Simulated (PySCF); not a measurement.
**Run report: Si₂NHF₆, geometry relaxation**

- system: Si₂NHF₆
- method: PBE0-D3(BJ)/def2-SVP geometry optimisation, gas phase (PySCF 2.14.0)

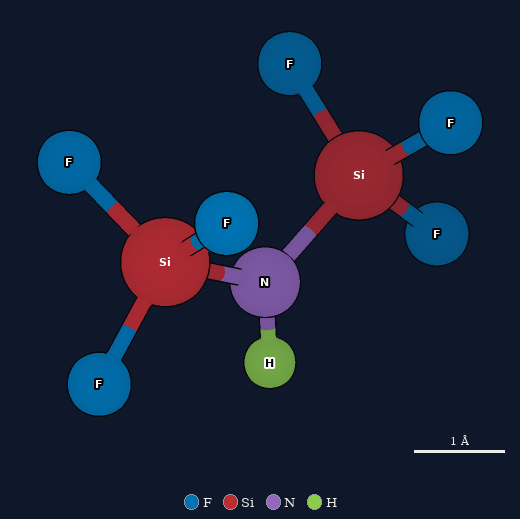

**Figure 1.** The structure as given in the input (ball-and-stick view, seen at a tilt). Bond lengths as drawn: F–Si 1.57 to 1.61 Å, H–N 0.99 Å and N–Si 1.71 Å.

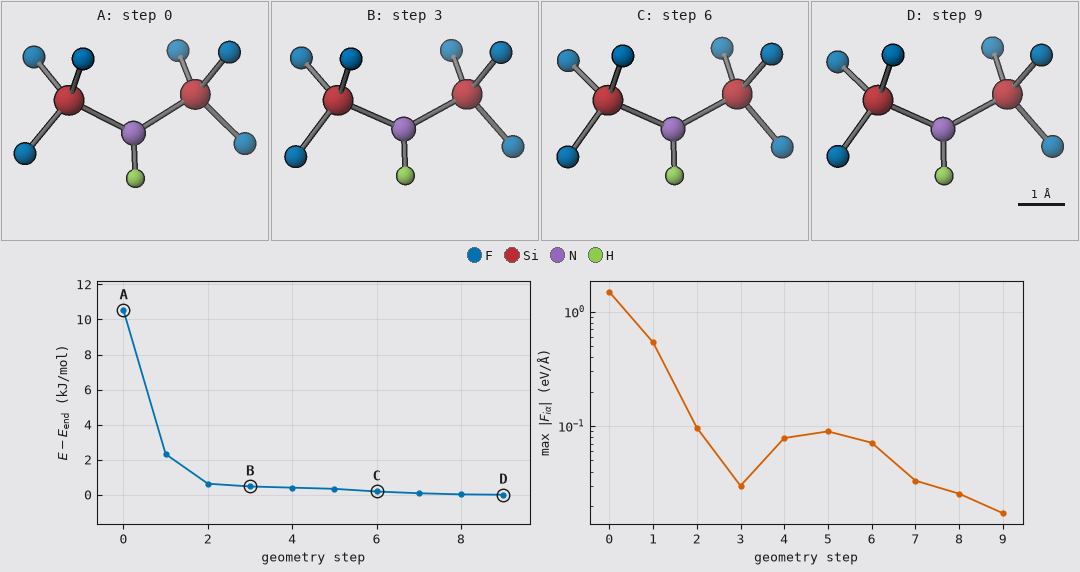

**Figure 2.** Frames of the relaxation (ball-and-stick view, seen at a tilt) above the curves, on which the letters mark them (steps are counted from 0).

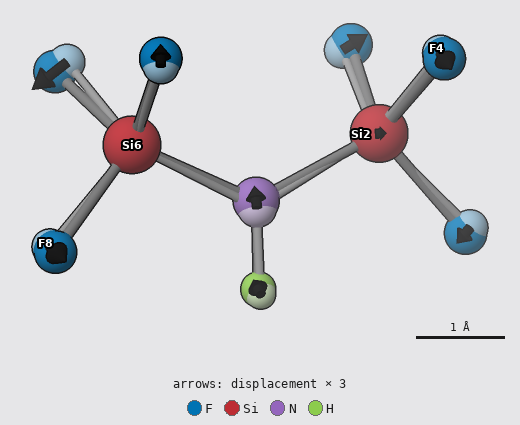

**Figure 3.** Start (faint) and end (solid) with the displacements as black arrows, magnified 3 times (ball-and-stick view, seen at a tilt). The two geometries are laid on each other by the best rigid fit. F9 moves most after the best rigid fit: 0.18 Å. By element the largest moves are F 0.18 Å, N 0.09 Å, H 0.09 Å, Si 0.05 Å. Among the contacts that change: N5–H10 0.990 → 1.018 Å, Si2–F4 1.574 → 1.595 Å, Si2–F3 1.578 → 1.595 Å, F1–Si2 1.606 → 1.595 Å. Among the angles that change: Si2–N5–Si6 125.5° → 131.4°, Si6–N5–H10 117.6° → 114.3°, F1–Si2–F4 106.2° → 109.0°. The energy falls by 10.5 kJ/mol in 9 geometry steps. The largest force component goes from 1.5 to 0.017 eV/Å. (Atoms are counted from 1 in the order of the input.)

These pictures come from the run below.

Input:
```
{"job": {"xc": "PBE0", "basis": "def2-SVP", "d3": "d3bj", "grid": 2, "kind": "geom", "shake": 0.01}, "charge": 0, "multiplicity": 1}
F      2.803813    -0.416842    -0.290956
Si     1.463975     0.206592     0.338478
F      1.543660     1.780715     0.252366
F      1.505802    -0.125823     1.876875
N      0.124901    -0.434589    -0.503468
Si    -1.514589    -0.071298    -0.185698
F     -1.954103    -0.455696     1.279224
F     -2.383021    -0.889731    -1.205138
F     -1.868062     1.456433    -0.328098
H      0.319177    -1.075343    -1.232112
```

The first line tells a small driver script what to run in PySCF; the rest is the geometry in Å.

Launch command:
```bash
OMP_NUM_THREADS=1 python <driver script> task.json out
```

Output:
```
step   0  E = -1232.28150900  max force = 0.028921
step   1  E = -1232.28463471  max force = 0.010474
step   2  E = -1232.28527688  max force = 0.001880
step   3  E = -1232.28533744  max force = 0.000584
step   4  E = -1232.28536314  max force = 0.001526
step   5  E = -1232.28538869  max force = 0.001745
step   6  E = -1232.28544665  max force = 0.001388
step   7  E = -1232.28548450  max force = 0.000647
step   8  E = -1232.28550928  max force = 0.000499
step   9  E = -1232.28551668  max force = 0.000336
optimisation converged
```

Trajectory as extended XYZ (Å, eV, eV/Å), 10 frames, from step=0 to step=9:
```
10
Properties=species:S:1:pos:R:3:forces:R:3 step=0 energy=-33532.08783
F     2.8038   -0.4168   -0.2910   -0.3141   0.1171  -0.0467
Si    1.4640    0.2066    0.3385    0.7627  -0.7006  -0.9176
F     1.5437    1.7807    0.2524   -0.0918   0.6939  -0.1368
F     1.5058   -0.1258    1.8769   -0.2692  -0.2688   0.8489
N     0.1249   -0.4346   -0.5035   -0.3148   1.2905   1.4872
Si   -1.5146   -0.0713   -0.1857    0.6830  -0.2757  -0.1114
F    -1.9541   -0.4557    1.2792   -0.0631  -0.2317   0.7630
F    -2.3830   -0.8897   -1.2051   -0.6208  -0.6137  -0.7628
F    -1.8681    1.4564   -0.3281   -0.0140   0.8744  -0.1318
H     0.3192   -1.0753   -1.2321    0.2422  -0.8855  -0.9920
10
Properties=species:S:1:pos:R:3:forces:R:3 step=1 energy=-33532.17288
F     2.7947   -0.3866   -0.3784    0.1199  -0.0881   0.0169
Si    1.5187    0.2386    0.3370   -0.5386   0.1506   0.1421
F     1.5826    1.8301    0.2253    0.1222  -0.0764   0.0883
F     1.4958   -0.1253    1.8924    0.2428   0.0840  -0.0939
N     0.1169   -0.3732   -0.4128    0.0528  -0.2406  -0.3164
Si   -1.5379   -0.0793   -0.1377    0.2338   0.1399   0.1517
F    -1.9512   -0.4793    1.3520   -0.1044   0.0498  -0.1057
F    -2.3919   -0.9347   -1.1804    0.0220   0.0375   0.0584
F    -1.8700    1.4735   -0.3094   -0.1283  -0.1044   0.0218
H     0.3033   -1.0384   -1.1633   -0.0221   0.0477   0.0367
10
Properties=species:S:1:pos:R:3:forces:R:3 step=2 energy=-33532.19036
F     2.7847   -0.4009   -0.3808    0.0569  -0.0767  -0.0380
Si    1.5114    0.2358    0.3348   -0.0967   0.0212   0.0304
F     1.6123    1.8248    0.2347   -0.0224  -0.0277   0.0181
F     1.5422   -0.1219    1.8894    0.0276   0.0209  -0.0319
N     0.1133   -0.3787   -0.4232    0.0247   0.0348   0.0052
Si   -1.5364   -0.0704   -0.1315    0.0010   0.0261   0.0184
F    -1.9705   -0.4659    1.3518    0.0124   0.0307  -0.0103
F    -2.3931   -0.9292   -1.1673   -0.0004  -0.0218  -0.0198
F    -1.8973    1.4739   -0.3084   -0.0016  -0.0262   0.0165
H     0.2945   -1.0421   -1.1748   -0.0017   0.0187   0.0113
10
Properties=species:S:1:pos:R:3:forces:R:3 step=3 energy=-33532.19200
F     2.7746   -0.4269   -0.4009   -0.0107  -0.0300  -0.0164
Si    1.5186    0.2304    0.3314   -0.0102   0.0008   0.0221
F     1.6370    1.8177    0.2357   -0.0140  -0.0032  -0.0061
F     1.5727   -0.1278    1.8845    0.0039  -0.0012   0.0030
N     0.1074   -0.3658   -0.4132    0.0057   0.0232  -0.0030
Si   -1.5441   -0.0632   -0.1275   -0.0020   0.0197   0.0241
F    -1.9827   -0.4533    1.3552    0.0146   0.0116   0.0114
F    -2.3885   -0.9339   -1.1643    0.0035  -0.0102  -0.0116
F    -1.9181    1.4765   -0.3108    0.0050   0.0000  -0.0041
H     0.2841   -1.0284   -1.1657    0.0041  -0.0107  -0.0195
10
Properties=species:S:1:pos:R:3:forces:R:3 step=4 energy=-33532.19270
F     2.7584   -0.4600   -0.4228   -0.0355   0.0216   0.0156
Si    1.5211    0.2185    0.3253    0.0785  -0.0380  -0.0077
F     1.6543    1.8044    0.2331    0.0024   0.0111  -0.0139
F     1.5918   -0.1428    1.8765   -0.0116  -0.0073   0.0189
N     0.1013   -0.3590   -0.4127   -0.0204   0.0064  -0.0098
Si   -1.5462   -0.0485   -0.1188   -0.0181  -0.0192  -0.0044
F    -1.9752   -0.4253    1.3698    0.0111   0.0060   0.0169
F    -2.3921   -0.9291   -1.1467   -0.0098   0.0078   0.0105
F    -1.9224    1.4889   -0.3117    0.0040   0.0159  -0.0157
H     0.2700   -1.0216   -1.1675   -0.0005  -0.0042  -0.0104
10
Properties=species:S:1:pos:R:3:forces:R:3 step=5 energy=-33532.19340
F     2.7435   -0.4980   -0.4464   -0.0329   0.0502   0.0338
Si    1.5247    0.1989    0.3159    0.0897  -0.0573  -0.0237
F     1.6753    1.7835    0.2303    0.0160   0.0166  -0.0185
F     1.6060   -0.1690    1.8650   -0.0186  -0.0114   0.0174
N     0.0936   -0.3546   -0.4174   -0.0290  -0.0050  -0.0074
Si   -1.5476   -0.0278   -0.1082   -0.0137  -0.0425  -0.0189
F    -1.9556   -0.3788    1.3925    0.0033  -0.0006   0.0116
F    -2.4098   -0.9193   -1.1137   -0.0097   0.0255   0.0349
F    -1.9190    1.5082   -0.3187   -0.0007   0.0200  -0.0277
H     0.2500   -1.0178   -1.1747   -0.0044   0.0046  -0.0014
10
Properties=species:S:1:pos:R:3:forces:R:3 step=6 energy=-33532.19498
F     2.7180   -0.5733   -0.4904   -0.0025   0.0714   0.0434
Si    1.5302    0.1510    0.2942    0.0579  -0.0641  -0.0327
F     1.7169    1.7328    0.2279    0.0328   0.0175  -0.0197
F     1.6199   -0.2378    1.8379   -0.0235  -0.0134   0.0046
N     0.0773   -0.3498   -0.4348   -0.0255  -0.0188   0.0073
Si   -1.5465    0.0203   -0.0860   -0.0051  -0.0621  -0.0334
F    -1.8964   -0.2600    1.4437   -0.0212  -0.0106   0.0139
F    -2.4598   -0.8951   -1.0226    0.0090   0.0503   0.0438
F    -1.9032    1.5517   -0.3486   -0.0107   0.0098  -0.0370
H     0.2047   -1.0143   -1.1967   -0.0111   0.0201   0.0097
10
Properties=species:S:1:pos:R:3:forces:R:3 step=7 energy=-33532.19601
F     2.7281   -0.5596   -0.4798    0.0000   0.0333   0.0218
Si    1.5305    0.1535    0.2980    0.0107  -0.0287  -0.0123
F     1.7132    1.7361    0.2320    0.0204   0.0072  -0.0102
F     1.6104   -0.2371    1.8420   -0.0130  -0.0061  -0.0033
N     0.0795   -0.3523   -0.4341   -0.0037  -0.0166   0.0138
Si   -1.5463    0.0158   -0.0901    0.0055  -0.0291  -0.0133
F    -1.9033   -0.2648    1.4384   -0.0083  -0.0023  -0.0039
F    -2.4586   -0.8972   -1.0287    0.0049   0.0233   0.0266
F    -1.9016    1.5470   -0.3572   -0.0075   0.0032  -0.0217
H     0.2092   -1.0159   -1.1961   -0.0088   0.0158   0.0024
10
Properties=species:S:1:pos:R:3:forces:R:3 step=8 energy=-33532.19668
F     2.7353   -0.5591   -0.4719    0.0094  -0.0101  -0.0056
Si    1.5309    0.1458    0.3006   -0.0256   0.0099   0.0117
F     1.7199    1.7284    0.2412    0.0015  -0.0045   0.0019
F     1.5975   -0.2542    1.8428   -0.0004   0.0052  -0.0051
N     0.0795   -0.3536   -0.4365    0.0132  -0.0120   0.0166
Si   -1.5449    0.0215   -0.0928    0.0044   0.0084   0.0062
F    -1.8988   -0.2386    1.4402    0.0043   0.0095  -0.0062
F    -2.4654   -0.8985   -1.0146   -0.0016  -0.0096  -0.0088
F    -1.8986    1.5490   -0.3841   -0.0027  -0.0058  -0.0014
H     0.2058   -1.0152   -1.2004   -0.0024   0.0092  -0.0094
10
Properties=species:S:1:pos:R:3:forces:R:3 step=9 energy=-33532.19688
F     2.7359   -0.5620   -0.4683    0.0054  -0.0129  -0.0065
Si    1.5308    0.1427    0.3033   -0.0173   0.0107   0.0116
F     1.7235    1.7250    0.2468   -0.0029  -0.0036   0.0028
F     1.5936   -0.2605    1.8447    0.0011   0.0058  -0.0017
N     0.0796   -0.3532   -0.4365    0.0090  -0.0122   0.0121
Si   -1.5447    0.0241   -0.0951    0.0014   0.0112   0.0065
F    -1.8975   -0.2251    1.4399    0.0056   0.0089  -0.0024
F    -2.4654   -0.9021   -1.0104   -0.0019  -0.0110  -0.0121
F    -1.9000    1.5490   -0.3976   -0.0019  -0.0048   0.0006
H     0.2053   -1.0127   -1.2023    0.0014   0.0079  -0.0110
```

Results in brief:

| quantity | value |
| --- | --- |
| outcome | converged |
| total energy | −1232.285517 hartree |
| dipole moment | 2.04 D |
| point group | C1 |
| hardware | 1 CPU thread, shared host |
| wall time | 2.4 min |
| peak memory | 0.69 GiB |

Hardware: one thread of Intel Xeon Platinum 8259CL. The machine was shared with other jobs.
